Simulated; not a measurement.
**SiGeH4Cl radical: geometry optimisation**

Aim: relax SiGeH4Cl radical at this level.

Method: UKS r2SCAN0-D4/def2-SVP; program: unnamed code.

## (1) Where the work starts

SMILES `[SiH3][GeH][Cl]`, 7 atoms, charge 0, spin multiplicity 2.

Atoms are counted from 1 here; the program's logs count them from 0.

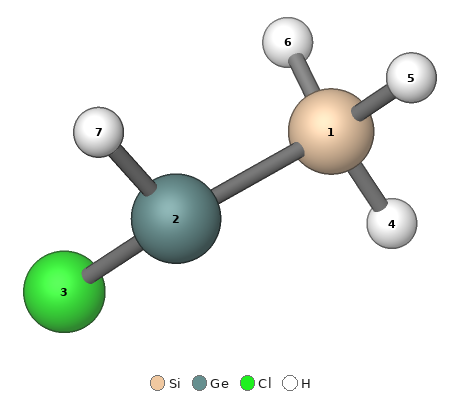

Start geometry, drawn with silicon light orange, germanium teal, chlorine green, hydrogen white; atoms are numbered from 1 in the order of the file.

Geometry (Å):

```xyz
7
ClGeH4Si
Si   -0.81966    0.36057   -0.50937
Ge    1.41842   -0.30148    0.11251
Cl    1.18316   -2.24069    1.12742
H    -1.36197   -0.67215   -1.45560
H    -0.75023    1.69604   -1.19953
H    -1.70920    0.45809    0.70169
H     2.10068    0.63182    1.17727
```

## (2) Relaxation

Input file input.yaml:

```yaml
crystal:
  periodic: [false, false, false]
  atoms:
    - { symbol: Si, position_ang: [-0.819665, 0.360568, -0.509366] }
    - { symbol: Ge, position_ang: [1.418422, -0.301479, 0.112512] }
    - { symbol: Cl, position_ang: [1.183163, -2.240686, 1.127419] }
    - { symbol: H, position_ang: [-1.361971, -0.672152, -1.455597] }
    - { symbol: H, position_ang: [-0.750227, 1.696037, -1.199528] }
    - { symbol: H, position_ang: [-1.709203, 0.458087, 0.70169] }
    - { symbol: H, position_ang: [2.100681, 0.631825, 1.17727] }
magnetization:
  spin_polarized: true
  initial_magnetization: 1
basis:
  gaussian: { orbitals: def2-SVP }
hamiltonian:
  xc: { name: r2SCAN0 }
  dispersion: d4
output:
  forces: true
relax:
  f_tol: 0.003
  max_steps: 120
```

Command:

```sh
> dft run input.yaml --threads 1 --pin off --max-ram 2560MiB --backend cpu --events-out ev --progress --plain --runs-dir out
```

What it wrote, shortened:

```text
Warning: RAYON_NUM_THREADS=1 ignored (pool sized by the plan → 1); use --threads N
[...]
Functional definition: r2SCAN0
[...]
904 factors; integrals over basis functions are off by at most 2.2e-4 eV
[...]
mean field -76967.86853052 eV, -2828.5169978014 hartree, gradient 4.5e-5 eV, S^2 0.753997; 0 other end points of the search recorded, 0 dependent functions left out
[...]
reference -76967.86853896 eV, -2828.5169981118 hartree; 34, 33 occupied and 54, 55 virtual orbitals, 904 factors
relax step   1: F+E_penalty+E_count = -76967.91393683 eV  Δ(F+E_penalty+E_count) = +0.000e0 eV  max|allowed force component| = 4.620e-1 eV/Å  Δτ_max = 0.0000 Å  (29 SCF iters, accepted)
[...]
relax step   5: F+E_penalty+E_count = -76967.94017496 eV  Δ(F+E_penalty+E_count) = -7.041e-5 eV  max|allowed force component| = 7.810e-3 eV/Å  Δτ_max = 0.0055 Å  (27 SCF iters, accepted)
[...]
relax step   6: F+E_penalty+E_count = -76967.94019937 eV  Δ(F+E_penalty+E_count) = -2.440e-5 eV  max|allowed force component| = 2.011e-3 eV/Å  Δτ_max = 0.0059 Å  (27 SCF iters, accepted)
904 factors; integrals over basis functions are off by at most 2.1e-4 eV
[...]
mean field -76967.89468626 eV, -2828.5179590071 hartree, gradient 1.5e-5 eV, S^2 0.753918; 1 other end points of the search recorded, 0 dependent functions left out
[...]
reference -76967.89469465 eV, -2828.5179593157 hartree; 34, 33 occupied and 54, 55 virtual orbitals, 904 factors
Total energy: -76967.94020776 eV, -2828.5196318917 hartree
Atom 0 at    -0.816872     0.360396    -0.504175 Å, force    -0.000734    -0.000615    -0.000181 eV/Å
Atom 1 at     1.385452    -0.296169     0.130500 Å, force     0.000455    -0.001472     0.001518 eV/Å
Atom 2 at     1.185964    -2.222957     1.116892 Å, force     0.000560     0.000839    -0.000997 eV/Å
Atom 3 at    -1.341024    -0.664478    -1.441884 Å, force     0.000339     0.000202     0.000549 eV/Å
Atom 4 at    -0.741028     1.680177    -1.185861 Å, force     0.000615     0.000300     0.000187 eV/Å
Atom 5 at    -1.702942     0.457171     0.687316 Å, force     0.000777     0.000592    -0.000030 eV/Å
Atom 6 at     2.091649     0.618061     1.151611 Å, force    -0.002011     0.000153    -0.001046 eV/Å
Dipole moment:    -0.063996     0.373771    -0.190758 e Å
```

Run time: 59 s. Hardware: 1 thread of Arm Neoverse V2, shared host; peak memory 0.31 GiB.

Relaxation path:

```csv
step,energy from step 1 (eV),largest force component (eV/Å)
1,0.0000,0.4620
2,-0.0250,0.0712
3,-0.0260,0.0255
4,-0.0262,0.0107
5,-0.0262,0.0078
6,-0.0263,0.0020
```

Bonds that changed most:

```csv
bond,before (Å),after (Å),change (Å)
Si1–Ge2,2.415,2.384,-0.031
Ge2–H7,1.572,1.542,-0.030
Ge2–Cl3,2.201,2.174,-0.028
Si1–H6,1.506,1.488,-0.018
Si1–H5,1.505,1.487,-0.017
Si1–H4,1.502,1.485,-0.017
```

## (3) What came out

| quantity | value |
| --- | --- |
| energy gained | 0.0263 eV |
| root mean square move | 0.025 Å |
| dipole moment | 2.04 D |

**Reading.** Bond lengths: Si1–Ge2 2.384 Å, Si1–H4 1.485 Å, Si1–H5 1.487 Å, Si1–H6 1.488 Å, Ge2–Cl3 2.174 Å, Ge2–H7 1.542 Å. Angles: Ge2–Si1–H4 107.7°, Ge2–Si1–H5 108.6°, Ge2–Si1–H6 110.8°, H4–Si1–H5 109.9°, H4–Si1–H6 109.9°, H5–Si1–H6 109.9°, Si1–Ge2–Cl3 106.3°, Si1–Ge2–H7 115.9°, Cl3–Ge2–H7 105.5°. No frequencies were computed here.
